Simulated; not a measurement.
Single-point calculation of Ga3NiF (part 1 of 2)

- system: Ga3NiF (5 atoms in the cell)
- method: DFT, r2SCAN, plane waves, PAW, spin-polarised

The structure is a generated one, with these elements put on the sites of a known structure type; it need not be a known phase. Figures and captions count atoms from 1; the log counts them from 0 in places.

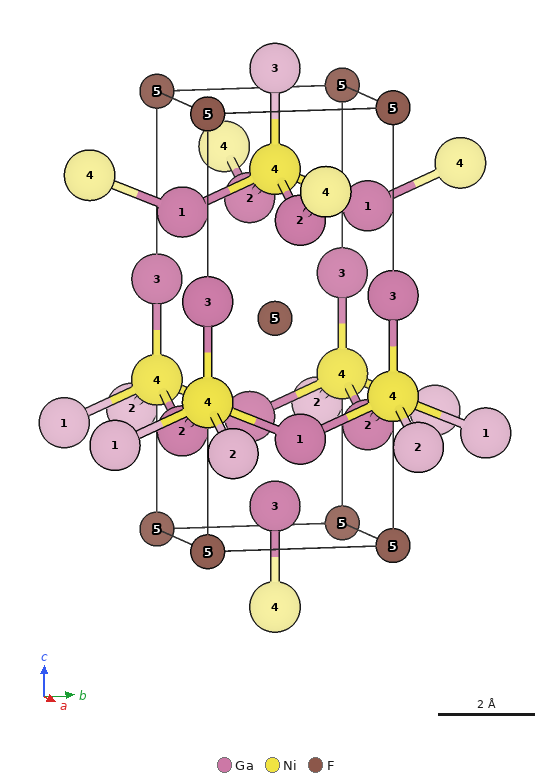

Fig. 1: The structure as given in the input (ball-and-stick view of the cell 2 times as large as that of the calculation, set on its symmetry axes, seen slightly off an axis; neighbours outside the cell are drawn fainter; atoms are numbered from 1 in the order of the input).

Input
```yaml
crystal:
  lattice:
    - [0.0, 4.0094434, 0.0]
    - [4.0094434, 0.0, 0.0]
    - [2.0047212, 2.0047212, -4.6015547]
  atoms:
    - { symbol: Ga, position: [0.75, 0.25, 0.5], spin: 4.0 }
    - { symbol: Ga, position: [0.25, 0.75, 0.5], spin: -1.0 }
    - { symbol: Ga, position: [0.429, 0.429, 0.142], spin: 2.0 }
    - { symbol: Ni, position: [0.659, 0.659, 0.682], spin: 4.0 }
    - { symbol: F, position: [0.0, 0.0, 0.0], spin: -0.5 }
  symmetry: { tolerance: 0.0003 }
kpoints:
  mp_grid: { grid: [5, 5, 5], shift: [0, 0, 0] }
magnetization:
  spin_polarized: true
scf:
  occupations: { method: gaussian, width: 0.3 }
hamiltonian:
  pseudopotentials: { kind: paw }
  xc: r2scan
basis:
  ecutwfc: 500
output:
  forces: true
  stress: true
  eigenvalues: true
  write_density: true
  write_potential: true
  elf: true
  volumetric_format: npy
```

Launch command:
```bash
dft run input.yaml --threads 1 --pin off --max-ram 2560MiB --backend cpu --events-out ev --progress --plain --runs-dir out
```

What the program printed
```
Warning: crystal.lattice misses the space group found at crystal.symmetry.tolerance 3.0e-4 in a digit that the deck types, which is why this is a warning: making the lattice exact moves one of its numbers by a whole unit of that number's last typed decimal, or more. The operation that it misses by the most changes a squared length by the fraction 3.07e-7. The run uses the lattice that is a stretch of the typed one, with no rotation, onto the one that keeps every operation to a double's rounding (on a very oblique basis the stretch itself rounds by more); the deck's lattice vector that moved farthest moved by 4.15e-7 Å. To run the lattice as typed, set crystal.symmetry.tolerance under 2.17e-7, the least fraction by which an operation that the lattice misses changes a squared length (the same key also sets how far an atom may lie from its image, so lowering it can lose operations that the atoms keep only within it), or set crystal.symmetry.detect: false (a key that needs symmetry detection or time reversal refuses this as the deck is read). crystal.lattice made exact, in Å and degrees: [[-5.917318234230337e-15, 4.009443399999994, -2.17830910566332e-7], [4.009443399999994, -5.917318260762608e-15, -2.1783091056633182e-7], [2.004721449999994, 2.004721449999994, -4.601554917830952]]. Pasted over the deck's crystal.lattice, beside positions in fractional coordinates, it runs the same cell (given as lengths and angles, that cell in the form's own orientation, a rigid turn of the misfit's size from the one run here, for which a checkpoint.post_process_only pass over this run's state can be refused: where this run relaxes nothing, give such a pass this deck's own crystal.lattice, as typed; behind a relaxation, as crystal.lattice, the state's own cell, identity.cell in its checkpoint.json), and a matrix so pasted ends this notice, except on a very skew basis of the lattice, where the rounding of the pasted numbers themselves can read as a misfit: the cell is then moved again, and that move is told again. The lattice as run is in this notice's lattice.as_run_ang field (Run.prep()["deck_notices"] in Python, the deck_notice line of an events file, deck_notices of dft run --dry-run=json, or deck_notices in record.json in the deck's checkpoint.write directory).
Warning: where an SCF of this run starts from atoms to list the orders of its open shells, Ga (site 0, from 0) starts with 1.00 μB on its 4p shell, in the place of the 4.00 μB that the deck gives it: its open shells can hold no more by Hund's first rule. To start from spheres of the given moment, type scf.initial_density.shell_occupations: []
Warning: where an SCF of this run starts from atoms to list the orders of its open shells, Ga (site 2, from 0) starts with 1.00 μB on its 4p shell, in the place of the 2.00 μB that the deck gives it: its open shells can hold no more by Hund's first rule. To start from spheres of the given moment, type scf.initial_density.shell_occupations: []
Warning: where an SCF of this run starts from atoms to list the orders of its open shells, Ni (site 3, from 0) starts with 2.00 μB on its 3d shell, in the place of the 4.00 μB that the deck gives it: its open shells can hold no more by Hund's first rule. To start from spheres of the given moment, type scf.initial_density.shell_occupations: []
Engine: dft, x86_64-unknown-linux-gnu
Pseudopotentials: kind: paw
Pseudopotential: Ga, paw, valence charge 13, recommended cutoff 500 eV (meta_gga), Ga.paw
Pseudopotential: Ni, paw, valence charge 18, recommended cutoff 500 eV (meta_gga), Ni.paw
Pseudopotential: F, paw, valence charge 7, recommended cutoff 500 eV (meta_gga), F.paw
Functional definition: r2SCAN
  parameter k0 = 0.174
  parameter k1 = 0.065
  parameter a1 = 4.9479
  exchange = r2scan_x(k0 = k0, k1 = k1, a1 = a1)
  correlation = r2scan_c
Crystal: 5 atoms, lattice volume = 73.973 Å³
Basis set: ecut = 500 eV, 1921 PW (Γ), exchange–correlation on 120×120×160 points (64 copies of the dense FFT grid, shifted against one another)
Bands: 46, of which v1, the nominal top of the filled ones, is band 32 counted from 1 (31 counted from 0)
Symmetry: 4 space group operations
Space group: Imm2 (ITA 44), of the structure as read, at distance tolerance 1.3e-3 Å
Magnetic group: BNS 44.229 (UNI 327), of the structure as read, at distance tolerance 1.3e-3 Å
k-points: 27 of 125 (time reversal used)
Non-local potential: Ga, projectors of the file, l = 0: 2, l = 1: 2, l = 2: 3, l = 3: 1
Non-local potential: Ni, projectors of the file, l = 0: 3, l = 1: 2, l = 2: 3, l = 3: 1
Non-local potential: F, projectors of the file, l = 0: 2, l = 1: 2, l = 2: 1
PAW form: soft (Blöchl's): semilocal exchange-correlation on the pseudo side does not see the compensation charge
PAW frozen core: Ga, regenerated for the run's functional (the file was generated under x = pbe(κ = 0.804, μ = 0.2195149727645171), c = pbe(β = 0.06672455060314922))
PAW frozen core: Ni, regenerated for the run's functional (the file was generated under x = pbe(κ = 0.804, μ = 0.2195149727645171), c = pbe(β = 0.06672455060314922))
PAW frozen core: F, regenerated for the run's functional (the file was generated under x = pbe(κ = 0.804, μ = 0.2195149727645171), c = pbe(β = 0.06672455060314922))
PAW one-centre angular grid: Ga, 590 points (default); XC on 160 Gauss nodes
PAW one-centre angular grid: Ni, 590 points (default); XC on 160 Gauss nodes
PAW one-centre angular grid: F, 302 points (default); XC on 160 Gauss nodes
Starting moments: Σ|m| = 11.5 μB on 5 of 5 sites
Initial wavefunctions: pseudopotential atomic-orbital guess
Functional: x = r2scan, c = r2scan; τ floored in thin density (d = 2e-4 eV/Å³)
SCF iter   1: F=—  HF=-18022.587981 eV  |F-HF|=—  |Δ(HF+E_count)|=         —  Δρ=1.47e-1 (↑1.17e-1 ↓1.47e-1)  dr2=4.82e1  dr2_τ=2.86e-1  dr2_m=2.47e0  M=0.560 μB ∫|m|=1.739 μB  β_m=0.39  ethr=3.10e-3  ⟨swp⟩=7.1  Hψ=10601  notcnv=0
Mixer restart at iter 1: flushing history
preconditioner: auto → Kerker (q_TF=auto, 2.663 Å⁻¹)  [metal: Δε(μ)=0.027 eV  Ē_g=20.669 eV  σ=0.300 eV  W_gap=0.05  n_scr=30 (ndim 8)  ℏωp=32.3 eV  f_vac=0.000  D(μ)=3.24/eV (n_scr^D=32)]
spin=Collinear: Kerker preconditioning applied to the charge; magnetization (m = ρ↑ − ρ↓) channel mixes plain (no charge-response kernel on spin).
SCF iter   2: F=—  HF=-18022.227910 eV  |F-HF|=—  |Δ(HF+E_count)|=   3.60e-1  Δρ=8.32e-2 (↑6.33e-2 ↓8.32e-2)  dr2=1.89e1  dr2_τ=8.22e-2  dr2_m=1.27e0  M=0.495 μB ∫|m|=1.504 μB  β_m=0.63  ethr=3.10e-3  ⟨swp⟩=3.1  Hψ=5337  notcnv=1  defer=321  κ⁻¹=1.0e0(r=1)
SCF iter   3: F=—  HF=-18021.672895 eV  |F-HF|=—  |Δ(HF+E_count)|=   5.55e-1  Δρ=3.76e-2 (↑3.65e-2 ↓3.76e-2)  dr2=3.93e0  dr2_τ=4.22e-2  dr2_m=2.37e-1  M=0.238 μB ∫|m|=0.869 μB  β_m=0.57  ethr=3.10e-3  ⟨swp⟩=3.8  Hψ=5727  notcnv=0  defer=316  κ⁻¹=2.1e-2(r=2)
SCF iter   4: F=—  HF=-18022.173404 eV  |F-HF|=—  |Δ(HF+E_count)|=   5.01e-1  Δρ=3.04e-2 (↑3.04e-2 ↓2.53e-2)  dr2=2.28e0  dr2_τ=2.46e-2  dr2_m=8.46e-2  M=0.170 μB ∫|m|=0.642 μB  β_m=0.30  ethr=3.10e-3  ⟨swp⟩=1.7  Hψ=3090  notcnv=0  defer=314  κ⁻¹=1.1e-2(r=3)
SCF iter   5: F=—  HF=-18023.439341 eV  |F-HF|=—  |Δ(HF+E_count)|=    1.27e0  Δρ=1.31e-2 (↑1.07e-2 ↓1.31e-2)  dr2=2.27e-1  dr2_τ=5.80e-3  dr2_m=8.57e-3  M=-0.027 μB ∫|m|=0.236 μB  β_m=1.00  ethr=3.10e-3  ⟨swp⟩=2.3  Hψ=4815  notcnv=0  defer=328  κ⁻¹=2.6e-4(r=4)
SCF iter   6: F=—  HF=-18023.537429 eV  |F-HF|=—  |Δ(HF+E_count)|=         —  Δρ=9.13e-3 (↑9.13e-3 ↓7.92e-3)  dr2=1.47e-1  dr2_τ=1.53e-3  dr2_m=5.98e-3  M=-0.022 μB ∫|m|=0.096 μB  β_m=0.35  ethr=3.54e-4  ⟨swp⟩=2.0  Hψ=4658  notcnv=0  defer=332
Mixer restart at iter 6: flushing history
SCF iter   7: F=—  HF=-18023.576257 eV  |F-HF|=—  |Δ(HF+E_count)|=   3.88e-2  Δρ=6.62e-3 (↑6.62e-3 ↓5.68e-3)  dr2=8.23e-2  dr2_τ=8.80e-4  dr2_m=3.27e-3  M=-0.019 μB ∫|m|=0.079 μB  β_m=0.30  ethr=2.30e-4  ⟨swp⟩=1.0  Hψ=2532  notcnv=0  defer=332  κ⁻¹=1.0e0(r=1)
SCF iter   8: F=—  HF=-18023.619461 eV  |F-HF|=—  |Δ(HF+E_count)|=   4.32e-2  Δρ=2.91e-3 (↑2.91e-3 ↓2.46e-3)  dr2=1.55e-2  dr2_τ=2.07e-4  dr2_m=8.70e-4  M=-0.005 μB ∫|m|=0.029 μB  β_m=0.30  ethr=1.29e-4  ⟨swp⟩=2.0  Hψ=4167  notcnv=0  defer=340  κ⁻¹=3.4e-2(r=2)
SCF iter   9: F=—  HF=-18023.618583 eV  |F-HF|=—  |Δ(HF+E_count)|=   8.78e-4  Δρ=1.92e-3 (↑1.74e-3 ↓1.92e-3)  dr2=4.99e-3  dr2_τ=1.13e-4  dr2_m=7.43e-4  M=-0.001 μB ∫|m|=0.010 μB  β_m=0.33  ethr=2.42e-5  ⟨swp⟩=1.5  Hψ=3103  notcnv=0  defer=340  κ⁻¹=1.9e-2(r=3)
SCF iter  10: F=—  HF=-18023.622395 eV  |F-HF|=—  |Δ(HF+E_count)|=   3.81e-3  Δρ=9.30e-4 (↑5.77e-4 ↓9.30e-4)  dr2=1.50e-3  dr2_τ=1.10e-5  dr2_m=4.74e-5  M=-0.000 μB ∫|m|=0.003 μB  β_m=0.38  ethr=7.79e-6  ⟨swp⟩=2.0  Hψ=4002  notcnv=0  defer=340  κ⁻¹=1.5e-3(r=4)
SCF iter  11: F=—  HF=-18023.622892 eV  |F-HF|=—  |Δ(HF+E_count)|=   4.97e-4  Δρ=7.05e-4 (↑6.67e-4 ↓7.05e-4)  dr2=1.39e-3  dr2_τ=7.01e-6  dr2_m=4.23e-6  M=0.000 μB ∫|m|=0.002 μB  β_m=0.30  ethr=2.35e-6  ⟨swp⟩=2.6  Hψ=4226  notcnv=0  defer=340  κ⁻¹=7.2e-4(r=5)
SCF iter  12: F=—  HF=-18023.623019 eV  |F-HF|=—  |Δ(HF+E_count)|=   1.28e-4  Δρ=4.50e-4 (↑4.50e-4 ↓3.45e-4)  dr2=7.32e-4  dr2_τ=1.71e-6  dr2_m=3.98e-6  M=-0.000 μB ∫|m|=0.001 μB  β_m=0.30  ethr=2.18e-6  ⟨swp⟩=1.0  Hψ=2484  notcnv=0  defer=340  κ⁻¹=2.8e-4(r=6)
SCF iter  13: F=—  HF=-18023.622852 eV  |F-HF|=—  |Δ(HF+E_count)|=   1.67e-4  Δρ=2.85e-4 (↑2.85e-4 ↓2.33e-4)  dr2=1.48e-4  dr2_τ=4.28e-7  dr2_m=1.96e-6  M=0.000 μB ∫|m|=0.002 μB  β_m=0.30  ethr=1.14e-6  ⟨swp⟩=2.0  Hψ=3023  notcnv=0  defer=340  κ⁻¹=1.7e-5(r=7)
SCF iter  14: F=—  HF=-18023.622855 eV  |F-HF|=—  |Δ(HF+E_count)|=   3.04e-6  Δρ=2.14e-4 (↑2.14e-4 ↓1.83e-4)  dr2=9.47e-5  dr2_τ=2.34e-7  dr2_m=1.56e-6  M=0.000 μB ∫|m|=0.002 μB  β_m=0.33  ethr=2.32e-7  ⟨swp⟩=1.0  Hψ=2484  notcnv=0  defer=340  κ⁻¹=1.6e-5(r=8)
SCF iter  15: F=—  HF=-18023.622865 eV  |F-HF|=—  |Δ(HF+E_count)|=   9.22e-6  Δρ=1.59e-4 (↑1.59e-4 ↓1.57e-4)  dr2=5.90e-5  dr2_τ=1.63e-7  dr2_m=5.24e-7  M=0.000 μB ∫|m|=0.001 μB  β_m=0.39  ethr=1.48e-7  ⟨swp⟩=2.0  Hψ=2940  notcnv=0  defer=340  κ⁻¹=1.7e-6(r=8)
SCF iter  16: F=—  HF=-18023.622861 eV  |F-HF|=—  |Δ(HF+E_count)|=   3.43e-6  Δρ=7.57e-5 (↑7.57e-5 ↓3.68e-5)  dr2=4.29e-6  dr2_τ=3.77e-8  dr2_m=3.63e-7  M=0.000 μB ∫|m|=0.000 μB  β_m=0.30  ethr=9.22e-8  ⟨swp⟩=2.0  Hψ=2858  notcnv=0  defer=340  κ⁻¹=6.5e-6(r=8)
SCF iter  17: F=—  HF=-18023.622864 eV  |F-HF|=—  |Δ(HF+E_count)|=   2.65e-6  Δρ=4.50e-5 (↑4.50e-5 ↓2.25e-5)  dr2=1.57e-6  dr2_τ=8.69e-9  dr2_m=1.06e-7  M=0.000 μB ∫|m|=0.000 μB  β_m=0.37  ethr=6.71e-9  ⟨swp⟩=2.1  Hψ=3306  notcnv=0  defer=340  κ⁻¹=1.1e-5(r=8)
SCF iter  18: F=—  HF=-18023.622865 eV  |F-HF|=—  |Δ(HF+E_count)|=   1.10e-6  Δρ=1.19e-5 (↑1.19e-5 ↓8.55e-6)  dr2=2.44e-7  dr2_τ=2.23e-9  dr2_m=8.46e-9  M=0.000 μB ∫|m|=0.000 μB  β_m=0.37  ethr=2.45e-9  ⟨swp⟩=2.0  Hψ=3622  notcnv=0  defer=340  κ⁻¹=9.3e-6(r=8)
SCF iter  19: F=—  HF=-18023.622865 eV  |F-HF|=—  |Δ(HF+E_count)|=   4.23e-8  Δρ=9.51e-6 (↑9.51e-6 ↓8.55e-6)  dr2=1.64e-7  dr2_τ=5.49e-10  dr2_m=3.41e-9  M=0.000 μB ∫|m|=0.000 μB  β_m=0.41  ethr=3.82e-10  ⟨swp⟩=2.0  Hψ=2940  notcnv=0  defer=340  κ⁻¹=1.8e-5(r=8)
SCF iter  20: F=—  HF=-18023.622865 eV  |F-HF|=—  |Δ(HF+E_count)|=   2.51e-8  Δρ=4.07e-6 (↑4.07e-6 ↓3.06e-6)  dr2=3.47e-8  dr2_τ=1.90e-10  dr2_m=7.00e-10  M=0.000 μB ∫|m|=0.000 μB  β_m=0.32  ethr=2.56e-10  ⟨swp⟩=2.0  Hψ=3450  notcnv=0  defer=340  κ⁻¹=1.9e-6(r=8)
SCF iter  21: F=—  HF=-18023.622865 eV  |F-HF|=—  |Δ(HF+E_count)|=   7.28e-9  Δρ=3.75e-6 (↑3.75e-6 ↓3.16e-6)  dr2=2.50e-8  dr2_τ=1.04e-10  dr2_m=2.56e-10  M=0.000 μB ∫|m|=0.000 μB  β_m=0.30  ethr=5.42e-11  ⟨swp⟩=2.0  Hψ=3677  notcnv=0  defer=340  κ⁻¹=1.6e-5(r=8)
SCF iter  22: F=—  HF=-18023.622865 eV  |F-HF|=—  |Δ(HF+E_count)|=   1.67e-8  Δρ=8.17e-6 (↑8.17e-6 ↓7.52e-6)  dr2=1.44e-7  dr2_τ=1.29e-10  dr2_m=7.91e-11  M=-0.000 μB ∫|m|=0.000 μB  β_m=0.39  ethr=3.91e-11  ⟨swp⟩=1.5  Hψ=2591  notcnv=0  defer=340  κ⁻¹=3.1e-6(r=8)
SCF iter  23: F=-18023.622865 eV  HF=-18023.622865 eV  |F-HF|=1.23e-8  |Δ(HF+E_count)|=   1.45e-8  Δρ=2.77e-6 (↑2.77e-6 ↓2.77e-6)  dr2=1.73e-8  dr2_τ=1.94e-11  dr2_m=4.04e-11  M=-0.000 μB ∫|m|=0.000 μB  ethr=3.91e-11  ⟨swp⟩=13.2  Hψ=18407  notcnv=0
SCF 1 converged in 23 iterations: F = -18023.622865 eV  dr2 = 1.73e-8
  greatest PAW one-centre occupation: 1.002 electrons in one spin orbital (limit 2), on the Ni atom at site 3 (counted from 0), in its partial waves of l = 1
```

Timing: the run behind this (5 atoms in its input) took 2.2 min (wall time) on one thread of Intel Xeon Platinum 8488C (Sapphire Rapids), with a peak memory of 0.71 GiB. The host was shared, so the time is rough. The program was a development build.
